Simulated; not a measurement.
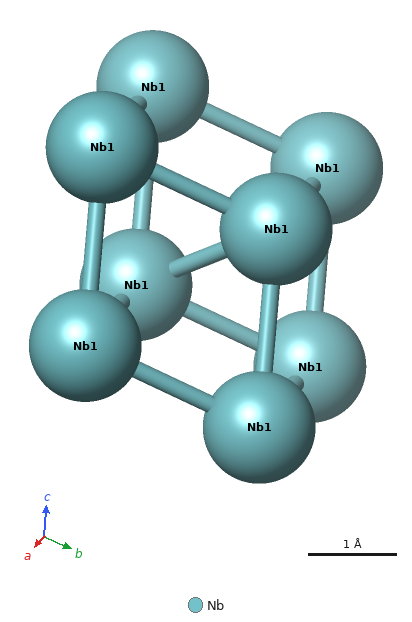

Fig. 1: The structure (ball-and-stick view of the cell of the calculation, seen slightly off an axis; atoms are numbered from 1 in the order of the input). An atom can appear more than once, as a periodic image.

**Single-point calculation of Nb**

System: Nb (Im-3m, 1 atom in the cell).
Method: DFT, PBEsol, plane waves, PAW, no spin polarisation.

Figures and captions count atoms from 1; the log counts them from 0 in places.

**Input**
```yaml
crystal:
  lattice:
    - [-1.315648658, 1.315648658, 1.315648658]
    - [1.315648658, -1.315648658, 1.315648658]
    - [1.315648658, 1.315648658, -1.315648658]
  atoms:
    - { symbol: Nb, position: [0.0, 0.0, 0.0] }
kpoints:
  mp_grid: { grid: [24, 24, 24] }
scf:
  occupations: { method: fermi_dirac, width: 0.1 }
hamiltonian:
  xc: pbesol
  pseudopotentials: { kind: paw }
output:
  forces: true
  stress: true
  eigenvalues: true
  populations: true
  write_density: true
  write_potential: true
  elf: true
  volumetric_format: npy
basis:
  ecutwfc: "200 eV"
```

Launched with:
```bash
dft run input.yaml --threads 1 --pin off --max-ram 2048MiB --backend cpu --events-out ev --progress --plain --runs-dir out
```

**Output**
```
Warning: basis.ecutwfc = 200 eV is below the records' recommended 420 eV, and the density's cutoff is lower with it unless basis.ecutrho_ratio is high enough to keep the records' density cutoff: compare with a run at a higher cutoff
Engine: dft, aarch64-unknown-linux-gnu
Pseudopotentials: kind: paw
Pseudopotential: Nb, paw, valence charge 13, recommended cutoff 420 eV (normal), Nb.paw
Functional definition: PBEsol
  exchange = pbesol_x
  correlation = pbesol_c
Crystal: 1 atoms, lattice volume = 9.109 Å³
Basis set: ecut = 200 eV, 55 PW (Γ), exchange–correlation on 24×24×24 points (8 copies of the dense FFT grid, shifted against one another)
Bands: 11, of which v1, the nominal top of the filled ones, is band 7 counted from 1 (6 counted from 0)
Symmetry: 48 space group operations
Space group: Im-3m (ITA 229), of the structure as read, at distance tolerance 2.1e-5 Å
k-points: 413 of 13824
Non-local potential: Nb, projectors of the file, l = 0: 3, l = 1: 2, l = 2: 2, l = 3: 1
PAW form: soft (Blöchl's): semilocal exchange-correlation on the pseudo side does not see the compensation charge
PAW frozen core: Nb, regenerated for the run's functional, and the local potential with it (the file was generated under x = pbe(κ = 0.804, μ = 0.2195149727645171), c = pbe(β = 0.06672455060314922))
PAW one-centre angular grid: Nb, 590 points (default); XC on 64 Gauss nodes
Initial density: superposition of atomic densities (neutral atoms: chi_scale 0, normalization atom), corrected by the library's trained network
Initial wavefunctions: pseudopotential atomic-orbital guess
Functional: x = pbesol(κ = 0.804, μ = 0.12345679012345678), c = pbesol(β = 0.046)
SCF iter   1: F=—  HF=-4487.266845 eV  |F-HF|=—  |Δ(HF+E_count)|=         —  Δρ=8.64e-2  dr2=1.86e-1  ethr=1.77e-3  ⟨swp⟩=4.9  Hψ=23586  notcnv=0
preconditioner: auto → none  [metal: Δε(μ)=0.016 eV  Ē_g=29.115 eV  σ=0.100 eV  W_gap=0.04  n_scr=0 (ndim 8)  ℏωp=40.8 eV  f_vac=0.000  D(μ)=0.48/eV (n_scr^D=0)]
SCF iter   2: F=—  HF=-4487.226384 eV  |F-HF|=—  |Δ(HF+E_count)|=   4.05e-2  Δρ=3.99e-2  dr2=3.67e-2  ethr=1.43e-3  ⟨swp⟩=2.0  Hψ=9352  notcnv=0  defer=54
SCF iter   3: F=—  HF=-4487.222110 eV  |F-HF|=—  |Δ(HF+E_count)|=   4.27e-3  Δρ=3.04e-3  dr2=2.01e-4  ethr=2.82e-4  ⟨swp⟩=1.0  Hψ=4498  notcnv=0  defer=59
SCF iter   4: F=—  HF=-4487.222171 eV  |F-HF|=—  |Δ(HF+E_count)|=   6.08e-5  Δρ=2.16e-4  dr2=1.31e-6  ethr=1.54e-6  ⟨swp⟩=2.1  Hψ=5710  notcnv=0  defer=59
SCF iter   5: F=—  HF=-4487.222168 eV  |F-HF|=—  |Δ(HF+E_count)|=   2.14e-6  Δρ=2.01e-5  dr2=1.42e-8  ethr=1.01e-8  ⟨swp⟩=1.8  Hψ=5757  notcnv=0  defer=59
SCF iter   6: F=-4487.222168 eV  HF=-4487.222168 eV  |F-HF|=4.55e-12  |Δ(HF+E_count)|=   4.26e-9  Δρ=1.24e-6  dr2=4.12e-11  ethr=1.09e-10  ⟨swp⟩=4.8  Hψ=21323  notcnv=0
SCF 1 converged in 6 iterations: F = -4487.222168 eV  dr2 = 4.12e-11
  greatest PAW one-centre occupation: 1.043 electrons in one spin orbital (limit 2), on the Nb atom at site 0 (counted from 0), in its partial waves of l = 1
SCF converged after 6 iterations
Free energy (F): -4487.222168 eV
Harris-Foulkes:  -4487.222168 eV  (|F-HF|=4.55e-12)
Internal energy: -4487.206193 eV  (E = F + TS)
E sigma→0 (E₀):  -4487.214181 eV
Entropy (-TS):   -0.015976 eV (-15.976 meV/atom)
Fermi energy:    38.069914 eV
--- Per-component energies (eV) ---
  E_band       = 168.457811
  E_kinetic    = 436.839173
  E_local      = -270.091369  (includes V_loc(G=0)·N_el)
  E_nonlocal   = 127.779803
  E_hartree    = 108.038071
  E_xc         = -186.331603
  E_vxc        = -228.430398  (∫ρ·V_xc dr)
  E_paw        = -3020.766926  (= ΣΔE_a)
  E_vpaw       = -113.715510  (= ΣTr[D̂ρ^β])
  E_aug_tail   = -0.000060  (compensation charges beyond the density's cutoff)
  E_ewald      = -1682.861991
  E_core_change = 0.188709  (= ΣΔE_core)
  E_smearing   = -0.015976  (= −TS)
  E_closure    = 0.000000  (closes the sum)
  Σ components = -4487.222168   (vs F -4487.222168, Δ=0.00e0)
--- Forces (eV/Å), atoms counted from 1 ---
  atom   1  Nb     0.00000000     0.00000000     0.00000000
  max |Σ_I F_I| component: 8.01e-32 eV/Å
--- Stress (GPa, compression-positive) ---
      374.048079       0.000000      -0.000000
       -0.000000     374.048079       0.000000
        0.000000       0.000000     374.048079
  P = ⅓ Tr σ = 374.0481 GPa (3740.481 kbar)
--- Band table (eV; the first three rows and the last of 413) ---
  k-point 0: bands = ["-19.9199", "9.7590", "9.7590", "9.7590", "32.7309", "36.0927", "36.0927", "36.0927", "42.2452", "42.2452", "52.0857"]
  k-point 1: bands = ["-19.8840", "9.5970", "9.7105", "9.7600", "32.9044", "35.9748", "36.0803", "36.2612", "41.9657", "42.2189", "52.2717"]
  k-point 2: bands = ["-19.7778", "9.1328", "9.5704", "9.7631", "33.3447", "35.6450", "36.0714", "36.7603", "41.3640", "42.1567", "52.8035"]
  k-point 412: bands = ["-15.7058", "4.3437", "4.3437", "4.3437", "26.8426", "26.8426", "48.3889", "48.3889", "48.3889", "54.7872", "54.7872"]
--- Löwdin populations: 1 site ---
  site symbol       q [e]
     0     Nb     12.9642
  spilling = 0.002751 (of n_electrons = 13.000000)
```

**File rho_z.tsv**
```
# z_ang	rho[e/angstrom^3]
# format = dft-planar-average/11
# lattice	-1.315648658	1.315648658	1.315648658
# lattice	1.315648658	-1.315648658	1.315648658
# lattice	1.315648658	1.315648658	-1.315648658
# sites	1
# site	41	0.000000000	0.000000000	0.000000000
0.000000	2.082837e0
0.189898	2.015539e0
0.379795	1.802305e0
0.569693	1.459349e0
0.759590	1.084304e0
0.949488	8.065029e-1
1.139385	7.067264e-1
1.329283	8.065029e-1
1.519180	1.084304e0
1.709078	1.459349e0
1.898975	1.802305e0
2.088873	2.015539e0
```

**File v_z.tsv**
```
# z_ang	v_es[eV]	v_tot[eV]
# format = dft-planar-average/11
# xc	pbesol
# density_cutoff_ev	800
# datasets	Nb=:simpson_from_first_knot:soft:shift=-741135
# lattice	-1.315648658	1.315648658	1.315648658
# lattice	1.315648658	-1.315648658	1.315648658
# lattice	1.315648658	1.315648658	-1.315648658
# sites	1
# site	41	0.000000000	0.000000000	0.000000000
0.000000	2.243602e0	-1.626208e1
0.189898	3.665067e0	-1.463094e1
0.379795	7.616381e0	-1.003133e1
0.569693	1.321341e1	-3.419232e0
0.759590	1.911207e1	3.638349e0
0.949488	2.373680e1	9.251461e0
1.139385	2.553212e1	1.145271e1
1.329283	2.373680e1	9.251461e0
1.519180	1.911207e1	3.638349e0
1.709078	1.321341e1	-3.419232e0
1.898975	7.616381e0	-1.003133e1
2.088873	3.665067e0	-1.463094e1
```

**Summary**

| quantity | value |
| --- | --- |
| outcome | converged |
| space group (tolerance 0.01 Å) | Im-3m (229) |
| electrons treated | 13 |
| free energy | −4487.2222 eV |
| Fermi energy | 38.070 eV |
| pressure | 374.05 GPa |
| largest force (length of the vector) | under 0.001 eV/Å |
| hardware | 1 thread of Arm Neoverse V1, 112 GiB of memory available, shared host |
| wall time | 3 s |
| peak memory | 0.27 GiB |

**Remarks**

Settings chosen away from the usual ones: kpoints.mp_grid.grid = [24, 24, 24], basis.ecutwfc = "200 eV". These settings are looser than, or depart from, a standard set-up, so the numbers are not reference values for this system. Warnings of the run: the cutoff is below the recommended one.
